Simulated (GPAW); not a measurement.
# Core-hole calculation of the O K edge in Na2MoO4 (Fd-3m)

Aim: the near-edge shape at the O K edge of Na2MoO4 (Fd-3m), and what the core hole does to it.

Calculated with GPAW 26.7.0; X-ray absorption from dipole matrix elements to empty bands, plane-wave PAW LDA.

**1. Set-up**

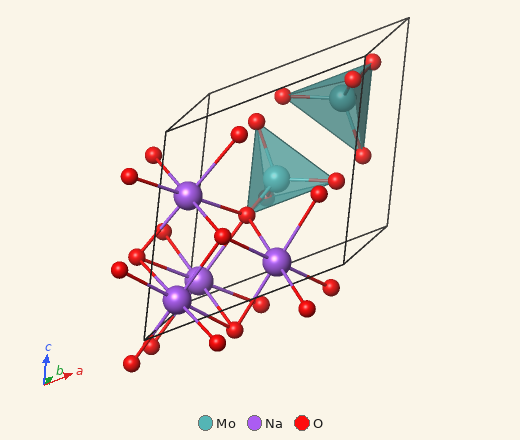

The starting structure, seen slightly off an axis (molybdenum teal, sodium purple, oxygen red). Some periodic images of atoms are drawn too.

**2. The field without a hole**

A plain self-consistent run shows whether there is a gap, which decides the set-up of the core-hole run.

scf.py reads:

```python
import numpy as np
from ase import Atoms
from ase.parallel import parprint, paropen
from gpaw import GPAW, PW, FermiDirac, Mixer, MixerDif, setup_paths
from gpaw.test import gen
setup_paths.insert(0, '.')
gen('O', name='nch1s', xcname='LDA', corehole=(1, 0, 0), write_xml=True)
from gpaw.mpi import world
world.barrier()

atoms = Atoms('Mo2Na4O8',
    cell=[[0, 4.55443967, 4.55443967],
     [4.55443967, 0, 4.55443967],
     [4.55443967, 4.55443967, 0]],
    scaled_positions=[[0.75, 0.75, 0.75],
     [0.5, 0.5, 0.5],
     [0.125, 0.625, 0.125],
     [0.125, 0.125, 0.625],
     [0.625, 0.125, 0.125],
     [0.125, 0.125, 0.125],
     [0.86229, 0.86229, 0.41313],
     [0.38771, 0.83687, 0.38771],
     [0.86229, 0.86229, 0.86229],
     [0.83687, 0.38771, 0.38771],
     [0.86229, 0.41313, 0.86229],
     [0.38771, 0.38771, 0.83687],
     [0.41313, 0.86229, 0.86229],
     [0.38771, 0.38771, 0.38771]],
    pbc=True)
atoms.calc = calc = GPAW(legacy_gpaw=True, mode=PW(500), xc='LDA', setups={6: 'nch1s'},
    kpts={'size': (5, 5, 5), 'gamma': True}, occupations=FermiDirac(0.05),
    charge=0, mixer=Mixer(0.1, 5, 50), maxiter=150,
    convergence={'density': 0.0001}, txt='scf.txt')
energy = atoms.get_potential_energy() + calc.get_reference_energy()
ef = calc.get_fermi_level()
out = dict(energy=energy, fermi=ef, forces=atoms.get_forces().tolist())
parprint(f'all-electron energy {energy:.4f} eV, Fermi level {ef:.4f} eV')
ev = np.array([[calc.get_eigenvalues(k, s) for k in range(len(calc.get_ibz_k_points()))] for s in range(calc.get_number_of_spins())])
out['homo'], out['lumo'], out['counts'] = ev[ev < ef].max(), ev[ev > ef].min(), sorted(set((ev < ef).sum((0, 2)).tolist()))
out['filled'] = (ev[:, 0] < ef).sum(1).tolist()
import json
with paropen('out.json', 'w') as f:
    json.dump(out, f)
```

Launch:

```sh
OMP_NUM_THREADS=1 mpirun -n 4 gpaw python scf.py
```

Numbers of over 12 decimals in the logs are rounded to 6 here.

What it wrote:

```text
Input parameters:
  convergence: {density: 0.0001}
  kpts: {gamma: True,
         size: (5, 5, 5)}
  maxiter: 150
  mixer: {backend: pulay,
          beta: 0.1,
          method: separate,
          nmaxold: 5,
          weight: 50}
  mode: {ecut: 500.0,
         name: pw}
  occupations: {fixmagmom: False,
                name: fermi-dirac,
                width: 0.05}
  setups: {6: nch1s}

Initialize ...

[... PAW data sets ...]

Reference energy: -253857.724799  # eV

Spin-paired calculation

[... convergence settings ...]
Symmetries present (total): 6
  [... symmetry matrices ...]

125 k-points: 5 x 5 x 5 Monkhorst-Pack grid
19 k-points in the irreducible part of the Brillouin zone
       k-points in crystal coordinates                weights
   0:     0.00000000    0.00000000    0.00000000          1/125
   1:     0.00000000    0.00000000    0.20000000          2/125
   2:     0.00000000    0.00000000    0.40000000          2/125
   3:     0.20000000    0.20000000   -0.40000000          6/125
   4:     0.20000000    0.20000000   -0.20000000          6/125
   5:     0.20000000    0.20000000    0.00000000          6/125
   6:     0.20000000    0.20000000    0.20000000          6/125
   7:     0.20000000    0.20000000    0.40000000          6/125
   8:     0.40000000   -0.20000000    0.00000000         12/125
   9:     0.40000000   -0.20000000    0.20000000         12/125
          ...
  18:     0.40000000    0.40000000    0.40000000          6/125

Wave functions: Plane wave expansion
  Cutoff energy: 500.000 eV
  Number of coefficients (min, max): 4788, 4813
  Pulay-stress correction: 0.000000 eV/Ang^3 (de/decut=0.000000)
  Using FFTW library
  Wavefunction extrapolation:
    Improved wavefunction reuse through dual PAW basis

Occupation numbers: Fermi-Dirac:
  width: 0.0500  # eV

Eigensolver
   Davidson(niter=2)

Densities:
  Coarse grid: 35*35*35 grid
  Fine grid: 70*70*70 grid
  Total Charge: 0.000000

Density mixing:
  Method: separate
  Backend: pulay
  Linear mixing parameter: 0.1
  old densities: 5
  Width of damping distribution: 1.1
  Damping of long wavelength oscillations: 50

[... Hamiltonian set-up ...]
Number of atoms: 14
Number of atomic orbitals: 86
Number of bands in calculation: 67
Number of valence electrons: 104
Bands to converge: occupied

... initialized

Initializing position-dependent things.

Density initialized from atomic densities
Creating initial wave functions:
  67 bands from LCAO basis set

                            O
                      O
                       O Mo

                O          O
                   O
                  Mo O

         Na    O

             Na
              Na
       Na

Atomic positions and initial magnetic moments

Positions:
   0 Mo     6.831660    6.831660    6.831660    ( 0.0000,  0.0000,  0.0000)
   1 Mo     4.554440    4.554440    4.554440    ( 0.0000,  0.0000,  0.0000)
   2 Na     3.415830    1.138610    3.415830    ( 0.0000,  0.0000,  0.0000)
   3 Na     3.415830    3.415830    1.138610    ( 0.0000,  0.0000,  0.0000)
   4 Na     1.138610    3.415830    3.415830    ( 0.0000,  0.0000,  0.0000)
   5 Na     1.138610    1.138610    1.138610    ( 0.0000,  0.0000,  0.0000)
   6 O      5.808823    5.808823    7.854496    ( 0.0000,  0.0000,  0.0000)
[...]
11 O      5.577276    5.577276    3.531604    ( 0.0000,  0.0000,  0.0000)
  12 O      7.854496    5.808823    5.808823    ( 0.0000,  0.0000,  0.0000)
  13 O      3.531604    3.531604    3.531604    ( 0.0000,  0.0000,  0.0000)

Unit cell:
           periodic     x           y           z      points  spacing
  1. axis:    yes    0.000000    4.554440    4.554440    35     0.1503
  2. axis:    yes    4.554440    0.000000    4.554440    35     0.1503
  3. axis:    yes    4.554440    4.554440    0.000000    35     0.1503

  Lengths:   6.440950   6.440950   6.440950
  Angles:   60.000000  60.000000  60.000000

Effective grid spacing dv^(1/3) = 0.1639

iter:   1  -126.228389
iter:   2  -112.683670   -0.59  -0.92
iter:   3  -105.520911   -0.26  -1.07
iter:   4  -105.543093   -1.83  -1.44
iter:   5  -105.367537   -1.71  -1.39
iter:   6  -104.697946   -1.44  -1.63
iter:   7  -104.618449   -2.78  -2.11
iter:   8  -104.608955   -3.41  -2.37
iter:   9  -104.616602c  -3.52  -2.81
iter:  10  -104.608368c  -3.74  -2.58
iter:  11  -104.607771c  -4.43  -3.07
iter:  12  -104.607452c  -4.73  -3.34
iter:  13  -104.607453c  -6.30  -4.03c
iter:  14  -104.607456c  -6.73  -4.07c
iter:  15  -104.607451c  -6.90  -4.15c
iter:  16  -104.607453c  -6.39  -4.26c
iter:  17  -104.607451c  -7.28  -4.28c
iter:  18  -104.607450c  -7.53c -4.73c

Converged after 18 iterations.

Dipole moment: (-1.791004, -1.791004, -1.791039) |e|*Ang

Energy contributions relative to reference atoms: (reference = -253857.724799)

Kinetic:        +29.238404
Potential:      -49.768517
External:        +0.000000
XC:             -82.610584
Entropy (-ST):   -0.000000
Local:           -1.466754
SIC:             +0.000000
--------------------------
Free energy:   -104.607450
Extrapolated:  -104.607450

Showing only first 2 kpts
 Kpt  Band  Eigenvalues  Occupancy
  0    50      0.90578    2.00000
  0    51      0.90583    2.00000
  0    52      5.30845    0.00000
  0    53      5.30845    0.00000

  1    50      0.86774    2.00000
  1    51      0.86837    2.00000
  1    52      5.33351    0.00000
  1    53      5.33351    0.00000

Fermi level: 2.25115

Gap: 4.382 eV
Transition (v -> c):
  (s=0, k=0, n=51, [0.00, 0.00, 0.00]) -> (s=0, k=5, n=52, [0.20, 0.20, 0.00])
Direct/indirect transitions are different
Direct gap: 4.403 eV
Transition at: (s=0, k=0, n=51, [0.00, 0.00, 0.00])

Forces in eV/Ang:
  0 Mo    0.00001    0.00001   -0.00001
  1 Mo   -0.00001   -0.00001    0.00001
  2 Na    0.00000   -0.00000    0.00000
  3 Na    0.00000    0.00000   -0.00000
  4 Na   -0.00000    0.00000    0.00000
  5 Na   -0.00000   -0.00000   -0.00000
  6 O     0.42967    0.42967   -0.42967
[...]
11 O    -0.42969   -0.42969    0.42969
 12 O    -0.42971    0.42965    0.42971
 13 O     0.42971    0.42971    0.42966
Scalar-relativistic atomic LDA calculation for O (Oxygen, Z=8)
Core hole in 1s state (1s occupation: 2.0)
300 radial gridpoints.
|------------------------------------------------|
|------------------------------------------------|
[... the atom generator's iteration count ...]

Energy contributions:
-------------------------
Kinetic:      +74.266897
XC:            -7.772280
Potential:   -141.018865
-------------------------
Total:        -74.524248

state      eigenvalue         ekin         rmax
-----------------------------------------------
1s^2.0 :   -18.772897    28.821965        0.130
2s^2.0 :    -0.872866     3.204810        0.874
2p^4.0 :    -0.337925     2.553337        0.813
-----------------------------------------------
(units: Bohr and Hartree)

Generating PAW setup
Kinetic energy of the core from tauc = 57.689706
Cutoffs:
rc(s)=1.300
rc(p)=1.130
rc(d)=1.170
rc(vbar)=1.300
rc(comp)=1.260
rc(nct)=1.300

Kinetic energy of the core states: 57.643930
Charge: 0.0
Core electrons: 2.0
Valence electrons: 6.0
Pseudo-core charge: 0.000776
Shape function alpha=6.299
Pseudo-electron charge 5.666261
state    eigenvalue         norm
--------------------------------
2s(2) :    -0.872866     1.079797
*s    :     0.127134
2p(4) :    -0.337925     0.876472
*p    :     0.662075
*d    :     0.000000
--------------------------------

Diagonalizing with gridspacing h=0.050

state   all-electron     PAW
-------------------------------
2s:      -0.872866    -0.873954
2p:      -0.337925    -0.341740
*d:                    0.050276
*f:                    0.077289
-------------------------------
all-electron energy -253962.3322 eV, Fermi level 2.2511 eV
```

Run time: 58 s. Hardware: 4 MPI ranks of Arm Neoverse V2, shared host; peak memory 0.31 GiB; 3.8 min of CPU time.

The mesh shows a gap of 4.38 eV, so the hole is first treated in a charged cell, without the excited electron.

**3. Spectrum without a core hole, O atom 7**

This cheap baseline ignores the attraction of the hole: it shows the absorber's empty states as they are in the ground state. The data set with a hole of occupation 0 only carries the core orbital.

The absorber has 1 Mo at 1.77 Å (terminal, site symmetry 3m).

xas.py reads:

```python
import numpy as np
from ase import Atoms
from ase.parallel import parprint, paropen
from gpaw import GPAW, PW, FermiDirac, Mixer, MixerDif, setup_paths
from gpaw.test import gen
setup_paths.insert(0, '.')
gen('O', name='nch1s', xcname='LDA', corehole=(1, 0, 0), write_xml=True)
from gpaw.mpi import world
world.barrier()

atoms = Atoms('Mo2Na4O8',
    cell=[[0, 4.55443967, 4.55443967],
     [4.55443967, 0, 4.55443967],
     [4.55443967, 4.55443967, 0]],
    scaled_positions=[[0.75, 0.75, 0.75],
     [0.5, 0.5, 0.5],
     [0.125, 0.625, 0.125],
     [0.125, 0.125, 0.625],
     [0.625, 0.125, 0.125],
     [0.125, 0.125, 0.125],
     [0.86229, 0.86229, 0.41313],
     [0.38771, 0.83687, 0.38771],
     [0.86229, 0.86229, 0.86229],
     [0.83687, 0.38771, 0.38771],
     [0.86229, 0.41313, 0.86229],
     [0.38771, 0.38771, 0.83687],
     [0.41313, 0.86229, 0.86229],
     [0.38771, 0.38771, 0.38771]],
    pbc=True)
atoms.calc = calc = GPAW(legacy_gpaw=True, mode=PW(500), xc='LDA', setups={6: 'nch1s'},
    kpts={'size': (5, 5, 5), 'gamma': True}, occupations=FermiDirac(0.02),
    charge=0, mixer=Mixer(0.1, 5, 50), maxiter=150,
    convergence={'density': 0.0001}, txt='scf.txt')
energy = atoms.get_potential_energy() + calc.get_reference_energy()
ef = calc.get_fermi_level()
out = dict(energy=energy, fermi=ef, forces=atoms.get_forces().tolist())
parprint(f'all-electron energy {energy:.4f} eV, Fermi level {ef:.4f} eV')
ev = np.array([[calc.get_eigenvalues(k, s) for k in range(len(calc.get_ibz_k_points()))] for s in range(calc.get_number_of_spins())])
out['homo'], out['lumo'], out['counts'] = ev[ev < ef].max(), ev[ev > ef].min(), sorted(set((ev < ef).sum((0, 2)).tolist()))
out['filled'] = (ev[:, 0] < ef).sum(1).tolist()

from ase.units import Ha
from gpaw.xas import dipole_matrix_elements
nb = int(calc.get_number_of_electrons() / 2) + 125
top, nb = nb, nb + 8 + nb // 12
nscf = calc.fixed_density(kpts={'size': (4, 4, 4), 'gamma': True}, nbands=nb,
    convergence={'bands': top, 'eigenstates': 1e-5}, maxiter=60, txt='nscf.txt')
cell = atoms.cell.array
ops = [cell.T @ U.T @ np.linalg.inv(cell.T) for U in nscf.wfs.kd.symmetry.op_scc]
filled = [52]  # bands filled in the ground state, by spin
E = np.arange(-25, 34, 0.1)
fwhm = np.interp(E, [4, 25], [0.9, 3.5])
Y, X, zero, highest = 0, 0, 1e9, 1e9
for spin in range(nscf.get_number_of_spins()):
    wfs = nscf.wfs
    A = dipole_matrix_elements(wfs.setups[6])
    eps = np.zeros((wfs.kd.nibzkpts, nb))
    d = np.zeros((3, A.shape[1], wfs.kd.nibzkpts, nb), complex)
    for kpt in wfs.kpt_u:
        if kpt.s == spin and 6 in kpt.P_ani:
            eps[kpt.k] = kpt.eps_n * Ha
            d[:, :, kpt.k] = (kpt.weight * wfs.nspins / 2) ** 0.5 * np.inner(A, kpt.P_ani[6])
    world.sum(eps)
    world.sum(d)
    T = np.einsum('amkn,bmkn->abkn', d, d.conj()).real
    T = sum(np.einsum('ai,ijkn,bj->abkn', R, T, R) for R in ops) / len(ops)
    empty = np.ones_like(eps, bool) & (np.arange(nb) >= filled[spin])
    zero, highest = min(zero, eps[empty].min()), min(highest, eps[:, top - 1].min())
    lines = [(eps, T, empty)] if spin == 0 else lines + [(eps, T, empty)]
for eps, T, empty in lines:
    f = np.einsum('aakn->akn', T).reshape(3, -1)
    x = eps.ravel() - zero
    w = np.interp(x, E, fwhm) / 2.35482
    g = np.exp(-0.5 * ((E[:, None] - x) / w) ** 2) / (w * (2 * np.pi) ** 0.5)
    Y = Y + (f * empty.ravel()) @ g.T
    X = X + (f * ~empty.ravel()) @ g.T
out.update(E=E.round(2).tolist(), xas=Y.tolist(), xes=X.tolist(), zero=zero, valid=highest - zero, nk=len(eps), nb=nb)
for i in range(0, len(E), 10):
    parprint(f'{E[i]:7.2f}', *(f'{v:10.3e}' for v in Y[:, i]))
import json
with paropen('out.json', 'w') as f:
    json.dump(out, f)
```

Launch:

```sh
OMP_NUM_THREADS=1 mpirun -n 4 gpaw python xas.py
```

What it wrote:

```text
Input parameters:
  convergence: {density: 0.0001}
  kpts: {gamma: True,
         size: (5, 5, 5)}
  maxiter: 150
  mixer: {backend: pulay,
          beta: 0.1,
          method: separate,
          nmaxold: 5,
          weight: 50}
  mode: {ecut: 500.0,
         name: pw}
  occupations: {fixmagmom: False,
                name: fermi-dirac,
                width: 0.02}
  setups: {6: nch1s}

Initialize ...

[...]
*p    :     0.662075
*d    :     0.000000
--------------------------------

Diagonalizing with gridspacing h=0.050

state   all-electron     PAW
-------------------------------
2s:      -0.872866    -0.873954
2p:      -0.337925    -0.341740
*d:                    0.050276
*f:                    0.077289
-------------------------------
all-electron energy -253962.3322 eV, Fermi level 2.1511 eV
[...]
32.00  4.956e-05  4.956e-05  4.956e-05
  33.00  4.812e-05  4.812e-05  4.812e-05
[key lines of the parts left out:]
Converged after 18 iterations.
Dipole moment: (-1.791004, -1.791004, -1.791039) |e|*Ang
Free energy:   -104.607450
Fermi level: 2.15115
```

The job ended after 2.5 min (4 MPI ranks; peak memory 0.47 GiB; 10 min of CPU time).

The O K spectrum, O atom 7, no core hole (energy from the lowest empty level; intensity scaled to a mean of 1 over the first 20 eV):

```tsv
E (eV)	intensity
-2.0	0.00
-0.5	0.50
1.0	1.33
2.5	1.76
4.0	0.60
5.5	0.77
7.0	1.35
8.5	1.44
10.0	0.85
11.5	0.42
13.0	0.69
14.5	0.98
16.0	0.81
17.5	0.72
19.0	0.60
20.5	0.54
22.0	0.62
23.5	0.80
25.0	0.92
26.5	0.82
28.0	0.68
29.5	0.62
31.0	0.57
```

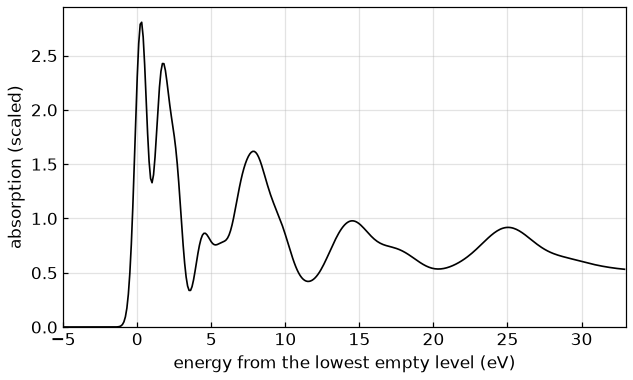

The O K edge, O atom 7, no core hole: main maxima at 0.3, 1.7 and 7.8 eV.

Main maxima below 24 eV (height): 0.3 eV (2.81), 1.7 eV (2.43), 4.6 eV (0.86), 7.8 eV (1.62) and 14.5 eV (0.98). A K edge sees empty p states; the first features are O p mixed into the empty d states of the Mo neighbours, and the broad ones above probably into the cations' higher empty bands.

The same matrix elements for filled bands give the O K emission of O atom 7 (ground-state approximation; energy from the lowest empty level, largest value 1):

```tsv
E (eV)	emission
-24.0	0.00
-22.5	0.00
-21.0	0.00
-19.5	0.01
-18.0	0.00
-16.5	0.00
-15.0	0.00
-13.5	0.00
-12.0	0.00
-10.5	0.00
-9.0	0.01
-7.5	0.54
-6.0	0.42
-4.5	0.90
-3.0	0.00
-1.5	0.00
0.0	0.00
1.5	0.00
3.0	0.00
```

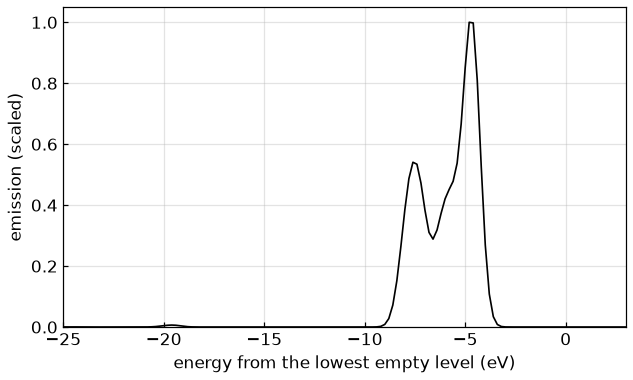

X-ray emission from the filled bands.

Emission maxima: -7.6 eV (0.54) and -4.8 eV (1.00).

**4. Reference energy of the cell**

The photon energy needs a difference of total energies, so the cell and mesh of the coming hole run are first run without a hole.

scf.py, as its differences from that of step 2:

```diff
@@ -30,3 +30,3 @@
 atoms.calc = calc = GPAW(legacy_gpaw=True, mode=PW(500), xc='LDA', setups={6: 'nch1s'},
-    kpts={'size': (5, 5, 5), 'gamma': True}, occupations=FermiDirac(0.05),
+    kpts={'size': (4, 4, 4), 'gamma': True}, occupations=FermiDirac(0.02),
     charge=0, mixer=Mixer(0.1, 5, 50), maxiter=150,
```

Launch:

```sh
OMP_NUM_THREADS=1 mpirun -n 4 gpaw python scf.py
```

What it wrote:

```text
Input parameters:
  convergence: {density: 0.0001}
  kpts: {gamma: True,
         size: (4, 4, 4)}
  maxiter: 150
  mixer: {backend: pulay,
          beta: 0.1,
          method: separate,
          nmaxold: 5,
          weight: 50}
  mode: {ecut: 500.0,
         name: pw}
  occupations: {fixmagmom: False,
                name: fermi-dirac,
                width: 0.02}
  setups: {6: nch1s}

Initialize ...

[...]
2s(2) :    -0.872866     1.079797
*s    :     0.127134
2p(4) :    -0.337925     0.876472
*p    :     0.662075
*d    :     0.000000
--------------------------------

Diagonalizing with gridspacing h=0.050

state   all-electron     PAW
-------------------------------
2s:      -0.872866    -0.873954
2p:      -0.337925    -0.341740
*d:                    0.050276
*f:                    0.077289
-------------------------------
all-electron energy -253962.3235 eV, Fermi level 2.1511 eV
[key lines of the parts left out:]
Converged after 16 iterations.
Dipole moment: (-1.790091, -1.790091, -1.790126) |e|*Ang
Free energy:   -104.598705
Fermi level: 2.15115
```

Run time: 41 s. Hardware: 4 MPI ranks; peak memory 0.32 GiB.

Reference energy: -253962.323 eV with the cores included.

[end of part 1 of 3]

[Banner, clock and machine lines of the logs are left out without a mark of their own.]

[Logs are printed without paths, hosts, clocks, repeated set-up lines and the standing remarks that a program may print on its own settings, such as how far it seeks lower states.]

[Hosts, paths, dates, database ids (printed as entryN), source tags and the programs' standing remarks are cut or masked in the printed files.]

[Lists of maxima count a maximum above −3 eV only where it reaches 4 % of the highest in the window and stands out from its surroundings by 2 % of it (1.5 % where it reaches 55 %); shoulders and weaker maxima are passed over, and of the rest the first, up to two pre-edge ones and the few strongest are named.]
